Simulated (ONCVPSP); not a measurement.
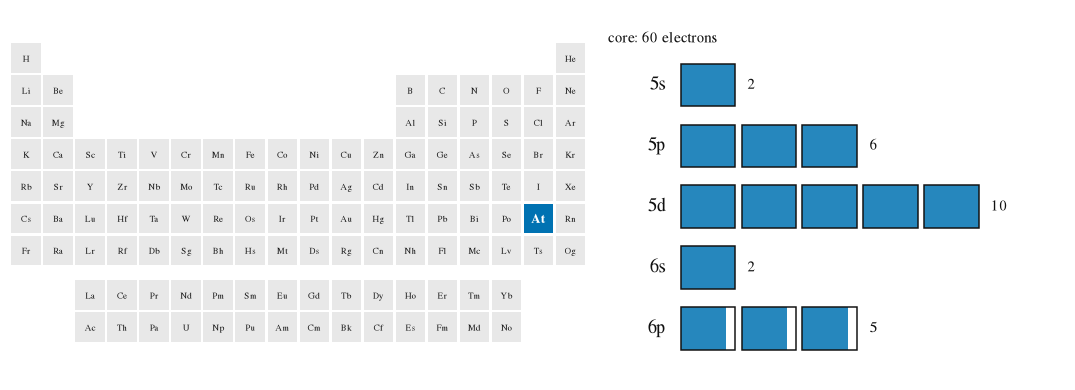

**Figure 1.** Left, the place of astatine in the periodic table; right, the valence shells of the reference configuration: a box for each of the 2l + 1 orbitals, shaded by the share of the shell that is filled, with the electron count at the right.

## Pseudopotential generation, with input and output: At

- system: astatine (At, Z = 85), core [Kr] 4d10 4f14, reference valence 5s2 5p6 5d10 6s2 6p5, valence charge 25.
- method: ONCV potential, PBEsol, scalar-relativistic, made with ONCVPSP 4.0.1

## What the run reported

| quantity | value |
| --- | --- |
| outcome | ended with an error |
| hardware | 1 CPU thread, shared host |
| wall time | 0.82 s |

## What went wrong

The generator stopped with the message “ERROR pspot: first pseudo wave function has node, program will stop”. In words: the optimised pseudo-wave of the first projector has a node, so the radial equation cannot be inverted for a potential. It was at work on the d channel when it stopped.

## The input
```
# ATOM AND REFERENCE CONFIGURATION
# atsym  z   nc   nv     iexc    psfile
  At 85.00   10    5  -116133      upf
#
#   n    l    f
    1    0    2.00
    2    0    2.00
    2    1    6.00
    3    0    2.00
    3    1    6.00
    3    2   10.00
    4    0    2.00
    4    1    6.00
    4    2   10.00
    4    3   14.00
    5    0    2.00
    5    1    6.00
    5    2   10.00
    6    0    2.00
    6    1    5.00
#
# PSEUDOPOTENTIAL AND OPTIMIZATION
# lmax
    2
#
#   l,   rc,      ep,       ncon, nbas, qcut
    0    1.45    0.00    4    7   10.80
    1    1.70    0.00    4    9    7.10
    2    1.45    0.00    4    9   16.10
#
# LOCAL POTENTIAL
# lloc, lpopt,  rc(5),   dvloc0
    2    5    1.45    0.00
#
# VANDERBILT-KLEINMAN-BYLANDER PROJECTORs
# l, nproj, debl
    0    2    1.00
    1    2    0.90
    2    0    3.20
#
# MODEL CORE CHARGE
# icmod, fcfact, rcfact
    0    0.00    0.00
#
# LOG DERIVATIVE ANALYSIS
# epsh1, epsh2, depsh
   -8.00    5.00    0.04
#
# OUTPUT GRID
# rlmax, drl
    6.00    0.01
#
# TEST CONFIGURATIONS
# ncnf
    4
# nvcnf
#   n    l    f
    5
    5    0    2.00
    5    1    6.00
    5    2   10.00
    6    0    2.00
    6    1    4.00
#
    5
    5    0    2.00
    5    1    6.00
    5    2   10.00
    6    0    2.00
    6    1    3.00
#
    5
    5    0    2.00
    5    1    6.00
    5    2   10.00
    6    0    2.00
    6    1    2.00
#
    5
    5    0    2.00
    5    1    6.00
    5    2    9.00
    6    0    2.00
    6    1    6.00
#
```

Launched with:
```bash
oncvpsp.x < At.dat > At.out
```

## Log (extracts)
```
ONCVPSP  (Optimized Norm-Conservinng Vanderbilt PSeudopotential)
scalar-relativistic version 4.0.1

#   n    l    f        energy (Ha)
    1    0    2.00    -3.5247221E+03
    2    0    2.00    -6.3900074E+02
    2    1    6.00    -5.4334148E+02
    3    0    2.00    -1.5590120E+02
    3    1    6.00    -1.2877427E+02
    3    2   10.00    -1.0241225E+02
    4    0    2.00    -3.6704663E+01
    4    1    6.00    -2.7823662E+01
    4    2   10.00    -1.7951530E+01
    4    3   14.00    -7.1486725E+00
    5    0    2.00    -6.8545961E+00
    5    1    6.00    -4.2915301E+00
    5    2   10.00    -1.4552240E+00
    6    0    2.00    -7.1423408E-01
    6    1    5.00    -2.4596091E-01

Reference configufation results
  iterations    25
  all-electron total energy (Ha)   -2.28619915D+04

Begin loop to  construct optimized pseudo wave functions
and semi-local pseudopoentials for all angular momenta

Calculating optimized projector #   1

 for l=   0

    Fraction of norm inside rc  0.987076
    Optimizing pswf for qcut=  10.79 a_B^-1,  ecut=  58.25 Ha
    Residual kinetic energy error=  1.38D-07 Ha

    Energy error per electron        Cutoff
         Ha          eV             Ha
         0.01000     0.27211       29.22
         0.00100     0.02721       37.38
         0.00010     0.00272       43.79
         0.00001     0.00027       49.20

Calculating optimized projector #   2

 for l=   0

    Fraction of norm inside rc  0.204276
    Optimizing pswf for qcut=  10.79 a_B^-1,  ecut=  58.25 Ha
    Residual kinetic energy error=  2.34D-07 Ha

    Energy error per electron        Cutoff
         Ha          eV             Ha
         0.01000     0.27211       29.08
         0.00100     0.02721       38.25
         0.00010     0.00272       45.23
         0.00001     0.00027       50.91

Calculating optimized projector #   1

 for l=   1

    Fraction of norm inside rc  0.987426
    Optimizing pswf for qcut=   7.10 a_B^-1,  ecut=  25.17 Ha
    Residual kinetic energy error=  2.47D-05 Ha

    Energy error per electron        Cutoff
         Ha          eV             Ha
         0.01000     0.27211       16.92
         0.00100     0.02721       20.48
         0.00010     0.00272       23.33
         0.00001     0.00027       34.64

Calculating optimized projector #   2

 for l=   1

    Fraction of norm inside rc  0.139211
    Optimizing pswf for qcut=   7.10 a_B^-1,  ecut=  25.17 Ha
    Residual kinetic energy error=  7.10D-06 Ha

    Energy error per electron        Cutoff
         Ha          eV             Ha
         0.01000     0.27211       14.48
         0.00100     0.02721       18.62
         0.00010     0.00272       21.88
         0.00001     0.00027       25.01

Calculating optimized projector #   1

 for l=   2

    Fraction of norm inside rc  0.811461
    Optimizing pswf for qcut=  16.09 a_B^-1,  ecut= 129.44 Ha
    Residual kinetic energy error=  4.50D-09 Ha
 ERROR pspot:  first pseudo wave function has node,          program will stop
 ERROR pspot: try changing psp parameters for this l
```

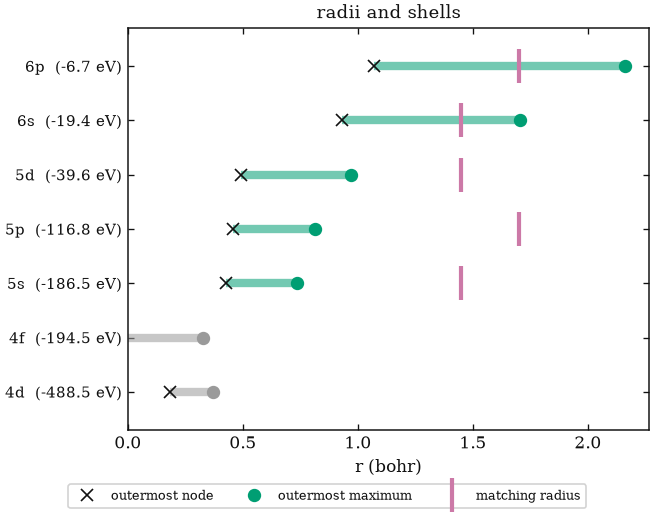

**Figure 2.** Outer shells of the all-electron reference atom: each bar runs from the outermost node (or the nucleus) to the outermost maximum of u(r); the tick is the radius chosen for the pseudo-wave. Shells without a tick have no pseudo-wave of their own. Levels, nodes and maxima are from ld1.x, scalar-relativistic.

- Radii against the shells: 5s: 1.45 bohr, outside the maximum; 5p: 1.70 bohr, outside the maximum; 5d: 1.45 bohr, outside the maximum; 6s: 1.45 bohr, between node and maximum; 6p: 1.70 bohr, between node and maximum.
